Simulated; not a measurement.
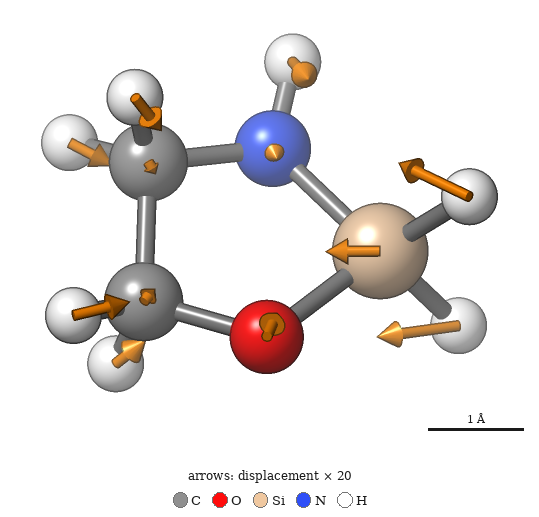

A relaxation of C₂H₇NOSi. The starting structure is drawn; orange arrows show the displacements, 20 times their true length. The two geometries are superimposed by the best rigid fit.

Style: ball-and-stick. Shown at a tilt.

The start comes from PBE-D4/def2-SVP.

Theory: RKS PBE0-D4/def2-TZVP. Settings: force threshold 0.005 eV/Å; at most 150 steps.

Which element moves most?

Answer. Hydrogen: up to 0.052 Å, against 0.029 Å for silicon.

What happened in the run?

Answer. After 4 accepted moves (5 points after the start) the energy has fallen by 7.63 kJ/mol. Largest force component: 0.88 eV/Å at the start, 0.0036 eV/Å at the end. The line search rejected the trial step at point 4 of the run, counted from 0. The largest move after the best rigid fit is that of an H atom, 0.052 Å. Largest moves by element: H 0.052 Å, Si 0.029 Å, O 0.026 Å, N 0.012 Å, C 0.011 Å. Among the contacts that change: O–Si 1.695 → 1.654 Å, N–Si 1.749 → 1.721 Å, C–H 1.120 → 1.100 Å, H–Si 1.508 → 1.490 Å.

Run time: a run of the PBE0-D4/def2-TZVP relaxation behind this (12 atoms in its input) took 19 s of wall time on 4 threads of AMD EPYC 7B13. The command was `dft run in.yaml --threads 4 --pin off --events-out ev --progress --plain --max-ram 10444MiB`. The host was shared, and the program was a development build.
